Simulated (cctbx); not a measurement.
# What bonding does to the structure factors of BiSe

BiSe in the cubic space group Fm3̄m; a = 6.161 Å. Static structure factors of the conventional cell, from a density by PBE in GPAW (a 450 eV cutoff and 5 × 5 × 5 k-points), are set against those of free spherical atoms at the same places. The cell and the atoms were relaxed with PBE first. The right panel gives the relative changes of the structure factors for X-rays and for electrons, without the weakest reflections.

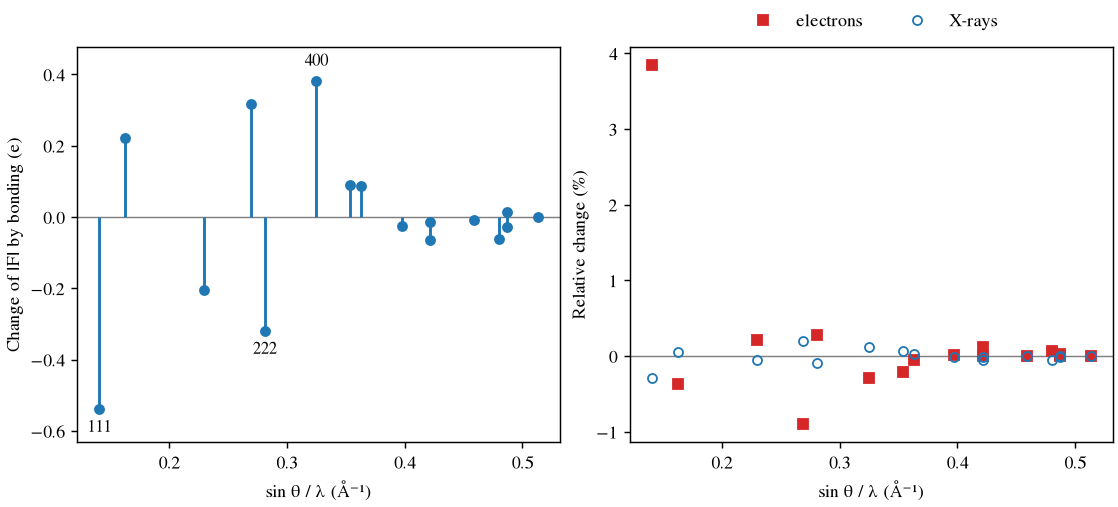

Among the reflections shown the largest change is on 111: |F| goes from 181.95 to 181.41 e, a change of −0.3 %. Electrons feel the nuclei and the electrons together, and at low angles the two nearly cancel, so the same change of density weighs more: for electrons the structure factor of 111 changes by 3.8 %, for X-rays by −0.3 %.

Whether BiSe takes this structure at room conditions isn't tested here.

Values given without a source come from calculations.

Measured cost of this study's runs, whether or not they are used above (BiSe), on shared hosts:

| program | run | level | atoms | k-mesh | cutoff | hardware | wall time |
| --- | --- | --- | --- | --- | --- | --- | --- |
| GPAW | SCF and density | PBE | 2 | 5×5×5 | 450 eV | 4 MPI ranks of Arm Neoverse N1 | 9.7 s |
| cctbx | structure factors | – | – | – | – | 1 thread of Arm Neoverse N1 | 0.59 s |

Each time is that of one step. Some steps read the files of earlier runs, which need not all be listed here.
